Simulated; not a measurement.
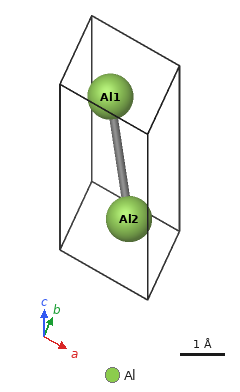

Starting structure of crystalline Al (built on the hcp type) (coarse preliminary run). The picture is a ball-and-stick view of the cell of the calculation, seen from a free direction.

All numbers below come from DFT PBE, scalar-relativistic, plane waves, PAW.

Input
```yaml
crystal:
  lattice:
    - [2.8635818422, 0.0, 0.0]
    - [-1.4317909211, 2.4799346212, 0.0]
    - [0.0, 0.0, 4.6771836756]
  atoms:
    - { symbol: Al, position: [0.3333333333, 0.6666666667, 0.75] }
    - { symbol: Al, position: [0.6666666667, 0.3333333333, 0.25] }
basis:
  ecutwfc: 600
  ecutrho_ratio: 5
kpoints:
  mp_grid: { grid: [8, 8, 4] }
hamiltonian:
  xc: pbe
scf:
  occupations: { method: gaussian, width: 0.05 }
output:
  forces: true
  stress: true
  eigenvalues: true
relax:
  f_tol: 0.03
  max_steps: 60
  cell: { stress_tol: 0.3 }
```

Q: Where does the relaxation end?

A: After 2 accepted moves (3 points after the start) the energy has fallen by 0.8 meV per atom. All forces vanish by symmetry, so only the cell relaxes. Pressure: 0.24 GPa at the start and 0.04 GPa at the end. At 1 point the geometry stayed and the basis and grid were re-selected for the new cell (energy shift of less than 0.05 meV per atom at most each time). The atoms keep their places relative to the cell (all moves are under 0.005 Å). The volume changes by +0.3 %, with a = b 2.864 → 2.877 Å (+0.5 %), c 4.677 → 4.647 Å (−0.6 %). Near-neighbour distances that change, for instance: Al1–Al1 2.864 → 2.877 Å, Al1–Al2 2.864 → 2.856 Å. The space group stays P6_3/mmc (No. 194). The run took about 4 core-seconds on a shared host.

Step by step:

| step | E − E(0), meV/atom | pressure, GPa | volume, Å³/atom | note |
| --- | --- | --- | --- | --- |
| 0 | 0.00 | 0.24 | 16.607 |  |
| 1 | -0.16 | -0.05 | 16.671 |  |
| 2 | -0.80 | 0.04 | 16.659 |  |
| 3 | -0.80 | 0.04 | 16.659 | same geometry, new basis |

The structure at the end:

```xyz
2
Lattice="2.8772 0.0000 0.0000 -1.4386 2.4918 0.0000 0.0000 0.0000 4.6471" Properties=species:S:1:pos:R:3 pbc="T T T"
Al    0.0000    1.6612    3.4854
Al    1.4386    0.8306    1.1618
```
